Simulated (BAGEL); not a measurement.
**CH3BN2O (SMILES C=NBN=O): HF/cc-pVDZ (density fitting with qzvpp-jkfit)**

What is the vertical ionisation energy of CH3BN2O at HF/cc-pVDZ (density fitting with qzvpp-jkfit)? 

The results are computed with BAGEL 1.2.2.

3 further runs of the same task are left out: 1 that didn't finish, 2 set aside as unsound or not needed.

### Step 1. The structure to begin with

CH3BN2O: 8 atoms, total charge 0, spin state singlet. As SMILES, `C=NBN=O`. The shape is that of a GFN2-xTB optimisation. This is one conformer, not always the lowest.

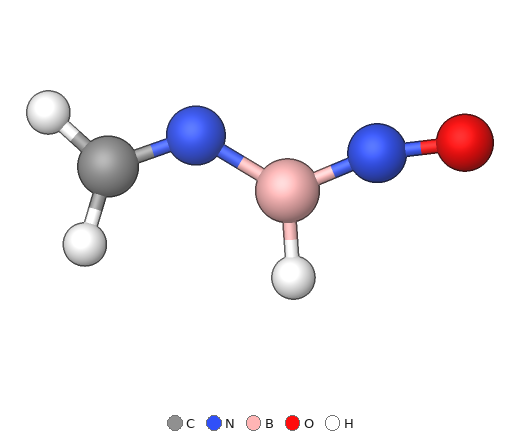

The structure, seen from a chosen angle (carbon grey, nitrogen blue, boron pink, oxygen red, hydrogen white).

### Step 2. The energy at HF/cc-pVDZ (density fitting with qzvpp-jkfit)

File input.json:

```json
{ "bagel" : [

{
  "title" : "molecule",
  "basis" : "cc-pvdz.json",
  "df_basis" : "qzvpp-jkfit",
  "angstrom" : true,
  "geometry" : [
    { "atom" : "C", "xyz" : [    0.319470,   -0.008720,    1.650420 ] },
    { "atom" : "N", "xyz" : [   -0.267310,    0.359690,    0.607770 ] },
    { "atom" : "B", "xyz" : [   -0.100380,   -0.097370,   -0.746580 ] },
    { "atom" : "N", "xyz" : [   -0.656070,    0.424430,   -1.815630 ] },
    { "atom" : "O", "xyz" : [   -0.969040,    0.677910,   -2.940010 ] },
    { "atom" : "H", "xyz" : [    1.115730,   -0.760290,    1.710060 ] },
    { "atom" : "H", "xyz" : [    0.033620,    0.448660,    2.592600 ] },
    { "atom" : "H", "xyz" : [    0.523980,   -1.044320,   -1.058640 ] }
  ]
},
{ "title" : "hf" },
{ "title" : "print", "file" : "orbitals.molden", "orbitals" : true }

]}
```

The basis set cc-pVDZ is read from a file made from the Basis Set Exchange's data (not shown).

Started as:

```sh
$ BAGEL_NUM_THREADS=1 BAGEL input.json > input.out
```

The program printed:

```text
* using 1 threads per process

  ===============================================================
  ===============================================================

  *** Geometry ***

  { "atom" : "C", "xyz" : [      0.603711,     -0.016478,      3.118842 ] },
  { "atom" : "N", "xyz" : [     -0.505143,      0.679716,      1.148519 ] },
  { "atom" : "B", "xyz" : [     -0.189691,     -0.184003,     -1.410832 ] },
  { "atom" : "N", "xyz" : [     -1.239793,      0.802056,     -3.431043 ] },
  { "atom" : "O", "xyz" : [     -1.831220,      1.281064,     -5.555814 ] },
  { "atom" : "H", "xyz" : [      2.108424,     -1.436740,      3.231545 ] },
  { "atom" : "H", "xyz" : [      0.063533,      0.847845,      4.899304 ] },
  { "atom" : "H", "xyz" : [      0.990179,     -1.973479,     -2.000540 ] },

  Number of auxiliary basis functions:      435

  Since a DF basis is specified, we compute 2- and 3-index integrals:
    o Being stored without compression. Storage requirement is 0.025 GB

  Number of basis functions:       85
  Number of electrons      :       36

    * METHOD: MOLECULE                             0.56

  *** RHF ***

  === Nuclear Repulsion ===
   137.9451178410

      * DIIS with orbital gradients will be used.

  === RHF iteration (cc-pvdz.json) ===
      0       -247.78089261          0.01472064           0.12
      1       -247.90854984          0.00964297           0.09
      2       -247.95623716          0.00195218           0.09
      3       -247.96072943          0.00072827           0.11
      4       -247.96129678          0.00031106           0.11
      5       -247.96147782          0.00016512           0.10
      6       -247.96151224          0.00007765           0.10
      7       -247.96151994          0.00002663           0.09
      8       -247.96152067          0.00001433           0.10
      9       -247.96152090          0.00000724           0.10
     10       -247.96152098          0.00000314           0.10
     11       -247.96152099          0.00000166           0.10
     12       -247.96152100          0.00000098           0.10
     13       -247.96152100          0.00000053           0.10
     14       -247.96152100          0.00000037           0.08
     15       -247.96152100          0.00000032           0.10
     16       -247.96152100          0.00000027           0.11
     17       -247.96152100          0.00000018           0.11
     18       -247.96152100          0.00000013           0.11
     19       -247.96152100          0.00000008           0.10
     20       -247.96152100          0.00000004           0.10
     21       -247.96152100          0.00000002           0.10
     22       -247.96152100          0.00000001           0.10
     23       -247.96152100          0.00000001           0.10
    * SCF iteration converged.

    * Permanent dipole moment:
           (   -0.528411,     0.377951,    -0.762977) a.u.

    * METHOD: HF                                   2.86

    * METHOD: PRINT                                0.01

  ===============================================================
```

It took 3.9 s on 1 thread of Intel Xeon at 2.50GHz (Skylake/Cascade Lake), shared host.

### Step 3. The doublet cation at the same level

File calc.json:

```json
{ "bagel": [

{
  "title": "molecule",
  "basis": "cc-pvdz.json",
  "df_basis": "qzvpp-jkfit",
  "angstrom": true,
  "geometry": [
    { "atom": "C", "xyz": [       0.319470,      -0.008720,       1.650420 ] },
    { "atom": "N", "xyz": [      -0.267310,       0.359690,       0.607770 ] },
    { "atom": "B", "xyz": [      -0.100380,      -0.097370,      -0.746580 ] },
    { "atom": "N", "xyz": [      -0.656070,       0.424430,      -1.815630 ] },
    { "atom": "O", "xyz": [      -0.969040,       0.677910,      -2.940010 ] },
    { "atom": "H", "xyz": [       1.115730,      -0.760290,       1.710060 ] },
    { "atom": "H", "xyz": [       0.033620,       0.448660,       2.592600 ] },
    { "atom": "H", "xyz": [       0.523980,      -1.044320,      -1.058640 ] }
  ]
},

{
  "title": "uhf",
  "charge": 1,
  "nopen": 1
},

{
  "title": "print",
  "file": "orbitals.molden",
  "orbitals": true
}

]}
```

The basis set cc-pVDZ is read from a file made from the Basis Set Exchange's data (not shown).

Started as:

```sh
$ BAGEL_NUM_THREADS=1 BAGEL calc.json > calc.out
```

The program printed:

```text
* using 1 threads per process

  ===============================================================
  ===============================================================

  *** Geometry ***

  { "atom" : "C", "xyz" : [      0.603711,     -0.016478,      3.118842 ] },
  { "atom" : "N", "xyz" : [     -0.505143,      0.679716,      1.148519 ] },
  { "atom" : "B", "xyz" : [     -0.189691,     -0.184003,     -1.410832 ] },
  { "atom" : "N", "xyz" : [     -1.239793,      0.802056,     -3.431043 ] },
  { "atom" : "O", "xyz" : [     -1.831220,      1.281064,     -5.555814 ] },
  { "atom" : "H", "xyz" : [      2.108424,     -1.436740,      3.231545 ] },
  { "atom" : "H", "xyz" : [      0.063533,      0.847845,      4.899304 ] },
  { "atom" : "H", "xyz" : [      0.990179,     -1.973479,     -2.000540 ] },

  Number of auxiliary basis functions:      435

  Since a DF basis is specified, we compute 2- and 3-index integrals:
    o Being stored without compression. Storage requirement is 0.025 GB

  Number of basis functions:       85
  Number of electrons      :       36

    * METHOD: MOLECULE                             0.55

  *** Open-shell HF ***

  === Nuclear Repulsion ===
   137.9451178410

      * DIIS with orbital gradients will be used.

  === UHF iteration (cc-pvdz.json) ===
      0       -247.47482709          0.02986429           0.21
      1       -247.57928807          0.02100291           0.23
      2       -247.61260346          0.01493843           0.20
      3       -247.64575092          0.00214240           0.24
      4       -247.64777157          0.00142507           0.18
      5       -247.64889320          0.00075756           0.24
      6       -247.64945089          0.00051381           0.28
      7       -247.64990404          0.00039569           0.27
      8       -247.65033414          0.00031328           0.29
      9       -247.65086307          0.00025780           0.22
     10       -247.65149537          0.00015055           0.23
     11       -247.65188401          0.00013474           0.25
     12       -247.65208061          0.00008603           0.27
     13       -247.65213435          0.00006283           0.25
     14       -247.65236422          0.00007192           0.22
     15       -247.65249113          0.00006215           0.24
     16       -247.65272494          0.00005956           0.25
     17       -247.65290605          0.00006281           0.22
     18       -247.65280752          0.00007239           0.23
     19       -247.65326536          0.00009401           0.23
     20       -247.65326780          0.00007510           0.24
     21       -247.65321387          0.00004821           0.24
     22       -247.65323230          0.00006057           0.19
     23       -247.65327540          0.00001153           0.22
     24       -247.65327627          0.00000868           0.21
     25       -247.65327638          0.00000675           0.25
     26       -247.65327554          0.00000574           0.21
[... 23 lines of this table left out ...]
     50       -247.65327768          0.00000005           0.22
     51       -247.65327768          0.00000004           0.21
     52       -247.65327768          0.00000004           0.22
     53       -247.65327768          0.00000004           0.18
     54       -247.65327768          0.00000003           0.20
     55       -247.65327768          0.00000003           0.21
     56       -247.65327768          0.00000003           0.19
     57       -247.65327768          0.00000002           0.19
     58       -247.65327768          0.00000002           0.19
     59       -247.65327768          0.00000001           0.20
     60       -247.65327768          0.00000001           0.18
     61       -247.65327768          0.00000001           0.22
     62       -247.65327768          0.00000001           0.24
    * SCF iteration converged.

    * S^2 (UHF) is 0.9883

    * Permanent dipole moment:
           (   -0.420950,     0.472731,     0.478127) a.u.

    * METHOD: UHF                                 14.35

    * METHOD: PRINT                                0.02

  ===============================================================
```

Wall time 16 s (1 thread of Intel Xeon at 2.50GHz (Skylake/Cascade Lake), shared host).

### Step 4. Outcome

Level: HF/cc-pVDZ (density fitting with qzvpp-jkfit).

| quantity | value |
| --- | --- |
| singlet CH3BN2O: total energy | -247.96152 Eh |
| singlet CH3BN2O: dipole moment | 2.55 D |
| singlet CH3BN2O: HOMO energy | -10.35 eV |
| singlet CH3BN2O: LUMO energy | 1.68 eV |
| singlet CH3BN2O: HOMO–LUMO gap | 12.03 eV |
| doublet cation: total energy | -247.65328 Eh |
| doublet cation: ⟨S²⟩ | 0.988 |
| vertical ionisation energy (to the doublet cation) | 8.388 eV |

What this shows: The vertical ionisation energy comes to 8.39 eV (193 kcal/mol). −ε(HOMO) before ionisation, 10.35 eV, is 1.96 eV above this ionisation energy. ⟨S²⟩ (doublet cation) is 0.99 where a pure doublet has 0.75: the reference is spin-contaminated.
